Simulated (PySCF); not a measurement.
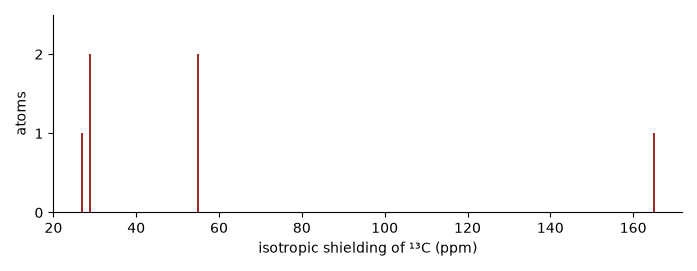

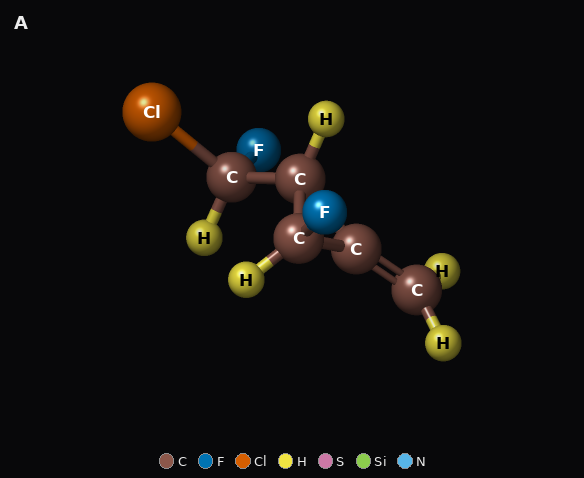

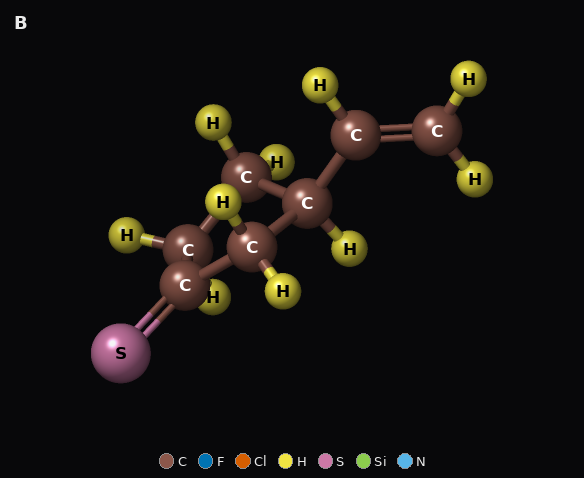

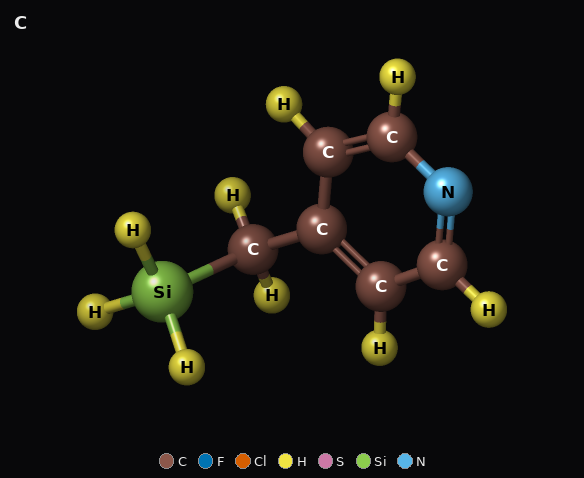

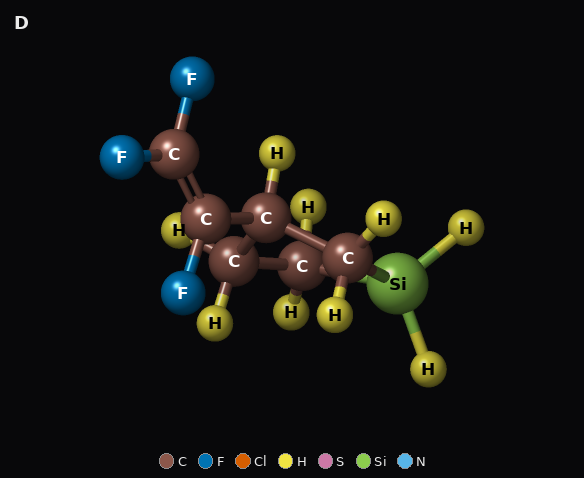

The sticks are computed shieldings of one of the molecules, for one fixed geometry (PBE0-D3(BJ)/def2-SVP) with near-equal lines merged to their mean. Low shielding means a high chemical shift. Method: GIAO PBE0/pcSseg-1 NMR shielding, non-relativistic, IEF-PCM acetone (PySCF 2.14.0).

Match the spectrum to a structure.

Answer. C, `[SiH3]Cc1ccncc1`. Its 6 C atoms give lines at 26.9, 28.9 (2 atoms), 55.0 (2 atoms), 164.9 ppm.

Cost: 4 timed runs behind this (PBE0/pcSseg-1 NMR shielding; inputs of 13 to 19 atoms) took 21 to 51 s of wall time each, on one thread (processor not recorded).
